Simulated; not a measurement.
**linear Ge chain: one bond drawn out**

Aim: how does the conductance of a linear Ge chain fall as one bond is opened?

Method: DFT PBE, plane waves, PAW; relaxation of a chain's period, in the first sound run; inputs show where later runs differ.

**1. The starting structure**

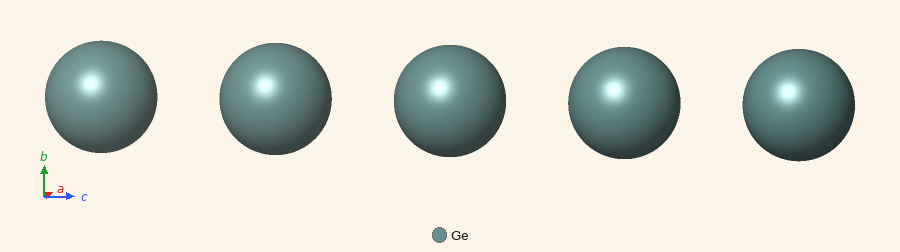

The cell as given, from the side, with the c axis across the page (germanium teal). 1×1×4 cells are drawn. Some periodic images of atoms are drawn too.

The cell holds 1 atom: 1 Ge. Cell: a = 7.500 Å, b = 7.500 Å, c = 2.232 Å, α = 90.0°, β = 90.0°, γ = 90.0°. Vacuum lies along a and b. The structure's axis is c.

**2. Relaxing the period**

Band widths follow the bond lengths, so the chain is relaxed first. The atoms and the third cell vector are free; the box across stays fixed as vacuum. Moments are seeded so that a magnetic state can form if it lies lower. A Fermi-Dirac smearing is set since the result may be a metal. The pressure printed is a third of the stress's trace over the whole box, vacuum included; only the stress along the axis is relaxed.

Input file input.yaml:

```yaml
crystal:
  lattice:
    - [7.5, 0.0, 0.0]
    - [0.0, 7.5, 0.0]
    - [0.0, 0.0, 2.232]
  atoms:
    - { symbol: Ge, position: [0.5, 0.5, 0.0], spin: 0.3 }
magnetization:
  spin_polarized: true
kpoints:
  mp_grid: { grid: [1, 1, 36] }
scf:
  occupations: { method: fermi_dirac, width: 0.05 }
hamiltonian:
  xc: pbe
relax:
  cell: { fix: [a, b, alpha, beta, gamma] }
  max_steps: 60
```

Launch:

```console
$ dft run input.yaml --threads 4 --pin off --max-ram 8192MiB --backend cpu --events-out ev --progress --plain --runs-dir out
```

Numbers of over 12 decimals in the logs are rounded to 6 here.

Output:

```text
Engine: dft, x86_64-unknown-linux-gnu
Pseudopotentials: kind: paw
Pseudopotential: Ge, paw, valence charge 14, recommended cutoff 420 eV (normal), Ge.paw
Functional definition: PBE
  parameter kappa = 0.804
  parameter beta = 0.066725
  exchange = pbe_x(kappa = kappa, mu = beta*pi^2/3)
  correlation = pbe_c(beta = beta)
Crystal: 1 atoms, lattice volume = 125.550 Å³
Basis set: ecut = 420 eV, 2463 PW (Γ), exchange–correlation on 108×108×30 points (8 copies of the dense FFT grid, shifted against one another)
Bands: 12, of which v1, the nominal top of the filled ones, is band 7 counted from 1 (6 counted from 0)
Symmetry: 16 space group operations
Space group: P4/mmm (ITA 123), of the structure as read, at distance tolerance 5.0e-5 Å
Magnetic group: BNS 123.339 (UNI 999), of the structure as read, at distance tolerance 5.0e-5 Å
k-points: 19 of 36
Non-local potential: Ge, projectors of the file, l = 0: 2, l = 1: 2, l = 2: 3, l = 3: 1
PAW form: soft (Blöchl's): semilocal exchange-correlation on the pseudo side does not see the compensation charge
PAW one-centre angular grid: Ge, 590 points (default); XC on 64 Gauss nodes
Initial density: superposition of atomic densities (neutral atoms: chi_scale 0, normalization atom)
Starting moments: Σ|m| = 0.3 μB on 1 of 1 site
Initial wavefunctions: pseudopotential atomic-orbital guess
Functional: x = pbe(κ = 0.804, μ = 0.219515), c = pbe(β = 0.066725)
iter 1 solved again at ethr=1.69e-3 eV; its pass at ethr=3.10e-3 eV (dr2=2.36e-1 eV) is discarded
SCF iter   1: F=—  HF=-4293.416451 eV  |F-HF|=—  |Δ(HF+E_count)|=         —  Δρ=1.36e-2 (↑1.34e-2 ↓1.36e-2)  dr2=2.40e-1  dr2_m=1.74e-1  M=0.038 μB ∫|m|=0.038 μB  β_m=0.30  ethr=1.69e-3  ⟨swp⟩=1.0  Hψ=3553  notcnv=0
preconditioner: auto → Resta (q_TF=auto, 1.893 Å⁻¹)  ε∞=1.4  [insulator: Δε(μ)=0.273 eV  Ē_g=10.599 eV  σ=0.050 eV  W_gap=0.64  n_scr=20 (ndim 8)  ℏωp=6.6 eV  f_vac=0.652  D(μ)=0.84/eV (n_scr^D=4)  ε∞_Penn≈1.4  vacuum switching on, ρ_ref=8.1e-3 e/Å³]
spin=Collinear: Resta preconditioning applied to the charge; magnetization (m = ρ↑ − ρ↓) channel mixes plain (no charge-response kernel on spin).
SCF iter   2: F=—  HF=-4293.368333 eV  |F-HF|=—  |Δ(HF+E_count)|=   4.81e-2  Δρ=9.49e-3 (↑9.30e-3 ↓9.49e-3)  dr2=9.28e-2  dr2_m=8.71e-2  M=0.035 μB ∫|m|=0.035 μB  β_m=0.30  ethr=1.69e-3  ⟨swp⟩=2.0  Hψ=616  notcnv=0
SCF iter   3: F=—  HF=-4293.342509 eV  |F-HF|=—  |Δ(HF+E_count)|=   2.58e-2  Δρ=6.38e-3 (↑6.01e-3 ↓6.38e-3)  dr2=2.26e-3  dr2_m=4.34e-2  M=0.027 μB ∫|m|=0.027 μB  β_m=0.30  ethr=6.63e-4  ⟨swp⟩=2.6  Hψ=805  notcnv=0
SCF iter   4: F=—  HF=-4293.344402 eV  |F-HF|=—  |Δ(HF+E_count)|=   1.89e-3  Δρ=4.51e-3 (↑4.19e-3 ↓4.51e-3)  dr2=5.27e-4  dr2_m=2.16e-2  M=0.022 μB ∫|m|=0.022 μB  β_m=0.30  ethr=1.61e-5  ⟨swp⟩=2.0  Hψ=719  notcnv=0  defer=2
SCF iter   5: F=—  HF=-4293.345379 eV  |F-HF|=—  |Δ(HF+E_count)|=   9.77e-4  Δρ=3.12e-3 (↑2.99e-3 ↓3.12e-3)  dr2=2.08e-5  dr2_m=1.07e-2  M=0.018 μB ∫|m|=0.018 μB  β_m=0.30  ethr=3.76e-6  ⟨swp⟩=2.6  Hψ=685  notcnv=0  defer=2
SCF iter   6: F=—  HF=-4293.345903 eV  |F-HF|=—  |Δ(HF+E_count)|=   5.24e-4  Δρ=2.16e-3 (↑2.16e-3 ↓2.16e-3)  dr2=1.25e-6  dr2_m=5.35e-3  M=0.014 μB ∫|m|=0.014 μB  β_m=0.30  ethr=1.49e-7  ⟨swp⟩=2.2  Hψ=765  notcnv=0  defer=2
SCF iter   7: F=—  HF=-4293.346187 eV  |F-HF|=—  |Δ(HF+E_count)|=   2.84e-4  Δρ=1.52e-3 (↑1.52e-3 ↓1.52e-3)  dr2=2.89e-7  dr2_m=2.67e-3  M=0.012 μB ∫|m|=0.012 μB  β_m=0.30  ethr=8.96e-9  ⟨swp⟩=2.0  Hψ=786  notcnv=0  defer=2
Mixer restart at iter 7: flushing history
spin-set hold released at iteration 7 (site moments contracting): the magnetisation degrees of freedom join the quasi-Newton model from the next iteration; the mixer history was flushed
SCF iter   8: F=—  HF=-4293.346341 eV  |F-HF|=—  |Δ(HF+E_count)|=   1.54e-4  Δρ=1.08e-3 (↑1.07e-3 ↓1.08e-3)  dr2=1.68e-7  dr2_m=1.33e-3  M=0.009 μB ∫|m|=0.010 μB  β_m=0.65  ethr=2.06e-9  ⟨swp⟩=2.2  Hψ=734  notcnv=0  defer=2
SCF iter   9: F=—  HF=-4293.346535 eV  |F-HF|=—  |Δ(HF+E_count)|=   1.94e-4  Δρ=5.42e-5 (↑5.30e-5 ↓5.42e-5)  dr2=5.86e-8  dr2_m=3.29e-6  M=0.002 μB ∫|m|=0.003 μB  β_m=0.82  ethr=1.20e-9  ⟨swp⟩=3.1  Hψ=806  notcnv=0  defer=2
SCF iter  10: F=—  HF=-4293.346541 eV  |F-HF|=—  |Δ(HF+E_count)|=   6.55e-6  Δρ=2.64e-5 (↑2.64e-5 ↓2.50e-5)  dr2=4.50e-8  dr2_m=7.46e-7  M=0.001 μB ∫|m|=0.001 μB  β_m=0.91  ethr=4.18e-10  ⟨swp⟩=4.6  Hψ=1366  notcnv=0
SCF iter  11: F=—  HF=-4293.346543 eV  |F-HF|=—  |Δ(HF+E_count)|=   1.72e-6  Δρ=9.79e-6 (↑8.36e-6 ↓9.79e-6)  dr2=1.92e-7  dr2_m=3.59e-8  M=0.000 μB ∫|m|=0.000 μB  β_m=0.72  ethr=3.21e-10  ⟨swp⟩=4.4  Hψ=1400  notcnv=0
SCF iter  12: F=—  HF=-4293.346543 eV  |F-HF|=—  |Δ(HF+E_count)|=   2.06e-7  Δρ=1.89e-6 (↑1.89e-6 ↓1.88e-6)  dr2=1.78e-10  dr2_m=4.04e-9  M=0.000 μB ∫|m|=0.000 μB  β_m=0.86  ethr=3.21e-10  ⟨swp⟩=2.1  Hψ=1595  notcnv=0
SCF iter  13: F=-4293.346543 eV  HF=-4293.346543 eV  |F-HF|=2.73e-12  |Δ(HF+E_count)|=   9.51e-9  Δρ=5.81e-8 (↑2.27e-8 ↓5.81e-8)  dr2=3.76e-12  dr2_m=1.58e-12  M=0.000 μB ∫|m|=0.000 μB  ethr=1.27e-12  ⟨swp⟩=3.2  Hψ=1057  notcnv=0
WARN: the starting moments were not kept: the SCF closed with an absolute magnetisation of 9.0e-7 μB, where they sum to 0.3 μB in size (1 site). That is at most 0.1 of that sum. Measured as dr2_m measures the in/out step, that magnetisation stands 2.3e-13 eV from none, at or under the dr2_threshold of 1.0e-7 eV: it is no larger than a step whose dr2_m would equal this threshold. The system may hold no moment; this SC [...]
SCF 1 converged in 13 iterations: F = -4293.346543 eV  dr2 = 3.76e-12
  greatest PAW one-centre occupation: 0.998 electrons in one spin orbital (limit 2), on the Ge atom at site 0 (counted from 0), in its partial waves of l = 2
relax step   1: F+E_penalty+E_count = -4293.34654263 eV  Δ(F+E_penalty+E_count) = +0.000e0 eV  max|allowed force component| = 0.000e0 eV/Å  Δτ_max = 0.0000 Å  P = +1.355 GPa  Ω = 125.550 Å³  fix = [a, b, alpha, beta, gamma]  reactions: a +0.172, b +0.172 GPa  (13 SCF iters, dr2 threshold 1.00e-7 eV, accepted)
Crystal: 1 atoms, lattice volume = 129.004 Å³
Basis set: ecut = 420 eV, 2511 PW (Γ), exchange–correlation on 108×108×30 points (8 copies of the dense FFT grid, shifted against one another)
Initial density: handed on by an earlier stage of this run
Starting moments: Σ|m| = 0.3 μB on 1 of 1 site; this step starts from the density that it was given
Initial wavefunctions: those handed on with the density
iter 1 solved again at ethr=5.31e-6 eV; its pass at ethr=3.10e-3 eV (dr2=7.43e-4 eV) is discarded
[...]
Basis set: ecut = 420 eV, 2583 PW (Γ), exchange–correlation on 108×108×32 points (8 copies of the dense FFT grid, shifted against one another)
Initial wavefunctions: pseudopotential atomic-orbital guess (no wavefunctions were taken with the density)
iter 1 solved again at ethr=1.05e-6 eV; its pass at ethr=3.10e-3 eV (dr2=1.47e-4 eV) is discarded
SCF iter   1: F=—  HF=-4293.415523 eV  |F-HF|=—  |Δ(HF+E_count)|=         —  Δρ=3.51e-4 (↑3.51e-4 ↓3.51e-4)  dr2=2.73e-5  dr2_m=6.38e-12  M=0.000 μB ∫|m|=0.000 μB  β_m=0.30  ethr=1.05e-6  ⟨swp⟩=2.8  Hψ=3834  notcnv=0
preconditioner: auto → Resta (q_TF=auto, 1.876 Å⁻¹)  ε∞=1.4  [insulator: Δε(μ)=0.318 eV  Ē_g=9.708 eV  σ=0.050 eV  W_gap=0.74  n_scr=20 (ndim 8)  ℏωp=6.5 eV  f_vac=0.674  D(μ)=0.88/eV (n_scr^D=4)  ε∞_Penn≈1.4  vacuum switching on, ρ_ref=6.8e-3 e/Å³]
spin=Collinear: Resta preconditioning applied to the charge; magnetization (m = ρ↑ − ρ↓) channel mixes plain (no charge-response kernel on spin).
SCF iter   2: F=—  HF=-4293.423537 eV  |F-HF|=—  |Δ(HF+E_count)|=   8.01e-3  Δρ=2.45e-4 (↑2.45e-4 ↓2.45e-4)  dr2=7.46e-6  dr2_m=4.40e-12  M=0.000 μB ∫|m|=0.000 μB  β_m=0.43  ethr=1.95e-7  ⟨swp⟩=2.1  Hψ=718  notcnv=0
SCF iter   3: F=—  HF=-4293.433362 eV  |F-HF|=—  |Δ(HF+E_count)|=   9.82e-3  Δρ=1.00e-4 (↑1.00e-4 ↓1.00e-4)  dr2=2.87e-6  dr2_m=1.86e-12  M=0.000 μB ∫|m|=0.000 μB  β_m=0.72  ethr=5.33e-8  ⟨swp⟩=2.4  Hψ=754  notcnv=0
SCF iter   4: F=—  HF=-4293.436231 eV  |F-HF|=—  |Δ(HF+E_count)|=   2.87e-3  Δρ=2.38e-5 (↑2.38e-5 ↓2.38e-5)  dr2=2.78e-7  dr2_m=4.61e-13  M=0.000 μB ∫|m|=0.000 μB  β_m=0.67  ethr=2.05e-8  ⟨swp⟩=3.2  Hψ=942  notcnv=0
SCF iter   5: F=—  HF=-4293.436366 eV  |F-HF|=—  |Δ(HF+E_count)|=   1.35e-4  Δρ=3.64e-6 (↑3.64e-6 ↓3.64e-6)  dr2=1.86e-8  dr2_m=1.67e-13  M=0.000 μB ∫|m|=0.000 μB  β_m=0.62  ethr=1.99e-9  ⟨swp⟩=2.2  Hψ=740  notcnv=0
SCF iter   6: F=—  HF=-4293.436366 eV  |F-HF|=—  |Δ(HF+E_count)|=   4.78e-8  Δρ=8.51e-7 (↑8.51e-7 ↓8.47e-7)  dr2=6.07e-9  dr2_m=7.89e-14  M=0.000 μB ∫|m|=0.000 μB  β_m=0.81  ethr=1.33e-10  ⟨swp⟩=2.9  Hψ=738  notcnv=0
SCF iter   7: F=—  HF=-4293.436366 eV  |F-HF|=—  |Δ(HF+E_count)|=   3.77e-7  Δρ=7.86e-8 (↑7.86e-8 ↓7.68e-8)  dr2=7.27e-11  dr2_m=1.16e-14  M=0.000 μB ∫|m|=0.000 μB  β_m=0.86  ethr=4.34e-11  ⟨swp⟩=2.0  Hψ=540  notcnv=0
SCF iter   8: F=—  HF=-4293.436718 eV  |F-HF|=—  |Δ(HF+E_count)|=   3.52e-4  Δρ=1.34e-6 (↑1.34e-6 ↓1.34e-6)  dr2=2.90e-8  dr2_m=2.94e-15  M=0.000 μB ∫|m|=0.000 μB  β_m=0.86  ethr=1.00e-12  ⟨swp⟩=8.7  Hψ=2166  notcnv=0
SCF iter   9: F=—  HF=-4293.436718 eV  |F-HF|=—  |Δ(HF+E_count)|=   1.01e-9  Δρ=1.32e-6 (↑1.32e-6 ↓1.32e-6)  dr2=2.82e-8  dr2_m=2.86e-15  M=0.000 μB ∫|m|=0.000 μB  β_m=0.62  ethr=1.00e-12  ⟨swp⟩=2.0  Hψ=554  notcnv=0
SCF iter  10: F=—  HF=-4293.436718 eV  |F-HF|=—  |Δ(HF+E_count)|=   2.38e-8  Δρ=1.74e-6 (↑1.74e-6 ↓1.74e-6)  dr2=4.82e-8  dr2_m=4.98e-15  M=0.000 μB ∫|m|=0.000 μB  β_m=0.42  ethr=1.00e-12  ⟨swp⟩=3.1  Hψ=832  notcnv=0
SCF iter  11: F=—  HF=-4293.436718 eV  |F-HF|=—  |Δ(HF+E_count)|=   4.09e-8  Δρ=6.45e-7 (↑6.45e-7 ↓6.43e-7)  dr2=7.05e-9  dr2_m=2.26e-15  M=0.000 μB ∫|m|=0.000 μB  β_m=0.71  ethr=1.00e-12  ⟨swp⟩=3.0  Hψ=814  notcnv=0
SCF iter  12: F=—  HF=-4293.436718 eV  |F-HF|=—  |Δ(HF+E_count)|=   3.30e-9  Δρ=6.93e-7 (↑6.93e-7 ↓6.91e-7)  dr2=7.91e-9  dr2_m=2.18e-15  M=0.000 μB ∫|m|=0.000 μB  β_m=0.78  ethr=1.00e-12  ⟨swp⟩=2.0  Hψ=534  notcnv=0
SCF iter  13: F=—  HF=-4293.436718 eV  |F-HF|=—  |Δ(HF+E_count)|=   8.52e-9  Δρ=2.77e-8 (↑2.77e-8 ↓2.71e-8)  dr2=1.17e-11  dr2_m=3.33e-16  M=0.000 μB ∫|m|=0.000 μB  β_m=0.89  ethr=1.00e-12  ⟨swp⟩=3.0  Hψ=808  notcnv=0
SCF iter  14: F=—  HF=-4293.436718 eV  |F-HF|=—  |Δ(HF+E_count)|=  7.91e-11  Δρ=7.58e-8 (↑7.56e-8 ↓7.58e-8)  dr2=9.24e-11  dr2_m=3.83e-17  M=0.000 μB ∫|m|=0.000 μB  β_m=0.75  ethr=1.00e-12  ⟨swp⟩=6.0  Hψ=1570  notcnv=0  recentre
SCF iter  15: F=—  HF=-4293.436718 eV  |F-HF|=—  |Δ(HF+E_count)|=  3.00e-11  Δρ=6.21e-8 (↑6.19e-8 ↓6.21e-8)  dr2=6.23e-11  dr2_m=4.29e-17  M=0.000 μB ∫|m|=0.000 μB  β_m=0.87  ethr=1.00e-12  ⟨swp⟩=1.0  Hψ=456  notcnv=0
SCF iter  16: F=-4293.436718 eV  HF=-4293.436718 eV  |F-HF|=3.64e-12  |Δ(HF+E_count)|=  6.55e-11  Δρ=4.52e-10 (↑3.75e-10 ↓4.52e-10)  dr2=8.54e-16  dr2_m=2.53e-17  M=0.000 μB ∫|m|=0.000 μB  ethr=1.00e-12  ⟨swp⟩=3.8  Hψ=1702  notcnv=0
the starting moments were not kept: the SCF closed with an absolute magnetisation of 1.4e-8 μB, where they sum to 0.3 μB in size (1 site). That is at most 0.1 of that sum. Measured as dr2_m measures the in/out step, that magnetisation stands 1.8e-17 eV from none, at or under the dr2_threshold of 1.0e-11 eV: it is no larger than a step whose dr2_m would equal this threshold.
SCF 6 converged in 16 iterations: F = -4293.436718 eV  dr2 = 8.54e-16
relax step   6: F+E_penalty+E_count = -4293.43671837 eV  Δ(F+E_penalty+E_count) = -3.362e-4 eV  max|allowed force component| = 0.000e0 eV/Å  Δτ_max = 0.0000 Å  P = +0.128 GPa  Ω = 132.516 Å³  fix = [a, b, alpha, beta, gamma]  reactions: a +0.176, b +0.176 GPa  stress off target by 3.28e-2 GPa on what of the cell is left free  SCF on the basis re-selected at this cell (its energy is not comparable with the rows above)  (16 SCF iters)
basis re-selected at this cell: Δ(F+E_penalty+E_count) = -3.362e-4 eV, ΔP = +0.004 GPa vs the last step (what re-selecting the basis moved, of the pressure what is left beyond the Pulay correction that the steps carried, after the strain that the cell walked since its last selection, with what the two solves' SCF thresholds leave and, on support functions, any second-order correction that the steps lacked; it is no measure of the basis error at this ecutwfc). The dense FFT grid was sized anew with the basis: this SCF ran on 54×54×16 points, the steps before it on 54×54×15, so part of this shift can come from that change (see relax.cell in the input reference). [rest of the remark cut]
SCF converged after 16 iterations
Magnetization: 0.0000 μB (7.0000 up, 7.0000 down)
Absolute magnetization: 0.0000 μB (∫|ρ↑−ρ↓|, with the PAW one-centre terms)
Spin contamination: 0.0000 ħ² per cell (⟨S²⟩ above its minimum at these occupations)
Per-site moments (μB) at R_I (Å): [(3.1455646459081206e-9, 0.971784)]
Free energy (F): -4293.436718 eV
Harris-Foulkes:  -4293.436718 eV  (|F-HF|=3.64e-12)
Internal energy: -4293.429772 eV  (E = F + TS)
E sigma→0 (E₀):  -4293.433245 eV
Entropy (-TS):   -0.006946 eV (-6.946 meV/atom)
Fermi energy:    -2.628102 eV
--- Per-component energies (eV) ---
  E_band       = -297.822685
  E_kinetic    = 109.034560
  E_local      = -4358.501668  (includes V_loc(G=0)·N_el)
  E_nonlocal   = 415.518703
  E_hartree    = 1952.650136
  E_xc         = -73.903563
  E_vxc        = -62.124548  (∫ρ·V_xc dr)
  E_paw        = -2016.611125  (= ΣΔE_a)
  E_vpaw       = -307.050289  (= ΣTr[D̂ρ^β])
  E_aug_tail   = 0.000287  (compensation charges beyond the density's cutoff)
  E_ewald      = -321.617102
  E_smearing   = -0.006946  (= −TS)
  E_closure    = 0.000000  (closes the sum)
  Σ components = -4293.436718   (vs F -4293.436718, Δ=0.00e0)
--- Forces (eV/Å), atoms counted from 1 ---
  atom   1  Ge     0.00000000    -0.00000000     0.00000000
  max |Σ_I F_I| component: 6.31e-29 eV/Å
--- Stress (GPa, compression-positive) ---
        0.175700       0.000000       0.000000
        0.000000       0.175700       0.000000
        0.000000       0.000000       0.032803
  P = ⅓ Tr σ = 0.1281 GPa (1.281 kbar)
--- Relaxed structure (5 steps of the walk, 5 accepted, 1 SCFs on fresh bases) ---
  F+E_penalty+E_count = -4293.43671837 eV   max|allowed force component| = 0.000e0 eV/Å   (the final SCF, on the basis selected at the relaxed cell)
  cell:  # Å, volume = 132.5159 Å³
    - [7.5, 0.0, 0.0]
    - [0.0, 7.5, 0.0]
    - [0.0, 0.0, 2.355839]
  atoms:
    - { symbol: Ge, position: [0.5, 0.5, 0.0] }
```

Elapsed: 6.4 s, on 4 threads of Intel Xeon Platinum 8488C (Sapphire Rapids), shared host; peak memory 0.45 GiB; 19 s of CPU time.

Relaxation path:

| step | energy less that of the first step (eV) | largest force component (eV/Å) | pressure (GPa) | volume (Å³) |
| --- | --- | --- | --- | --- |
| 1 | 0.0000 | 0.0000 | 1.35 | 125.55 |
| 2 | -0.0663 | 0.0000 | 0.86 | 129.00 |
| 3 | -0.0862 | 0.0000 | -0.10 | 134.14 |
| 4 | -0.0895 | 0.0000 | 0.04 | 132.99 |
| 5 | -0.0898 | 0.0000 | 0.12 | 132.52 |
| 6* | -0.0902 | 0.0000 | 0.13 | 132.52 |

Relaxation steps marked * repeat the geometry before them on a plane-wave basis chosen anew for their cell, so energy and pressure can jump there.

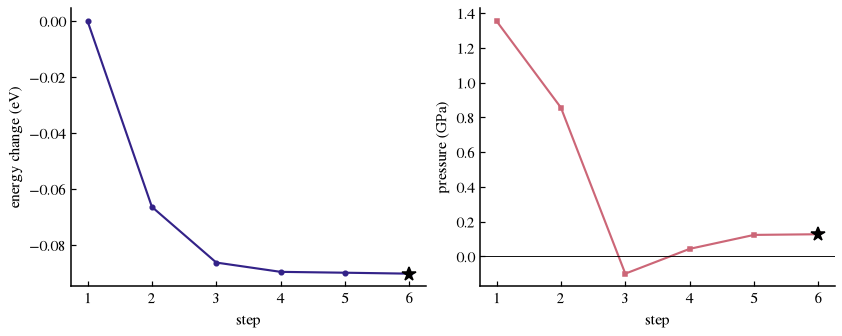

Energy and pressure along the relaxation. Stars mark steps on a basis chosen anew.

| cell as run | before | after | change |
| --- | --- | --- | --- |
| c (Å) | 2.232 | 2.356 | +5.5 % |

Final coordinates:

```xyz
1
Lattice="7.5000 0.0000 0.0000 0.0000 7.5000 0.0000 0.0000 0.0000 2.3558" Properties=species:S:1:pos:R:3
Ge    3.7500    3.7500    0.0000
```

Numbers from this step:

```yaml
energy_at_zero_smearing: -4293.4332 eV
cell_length_along_the_wire: 2.356 Å
```

The cell's length comes to 2.356 Å with no moment.

(Part 1 of 4 ends here.)

[Logs are printed without paths, hosts, clocks, repeated set-up lines and the standing remarks that a program may print on its own settings, such as how far it seeks lower states.]

[Hosts, paths, dates, database ids (printed as entryN), source tags and the programs' standing remarks are cut or masked in the printed files.]
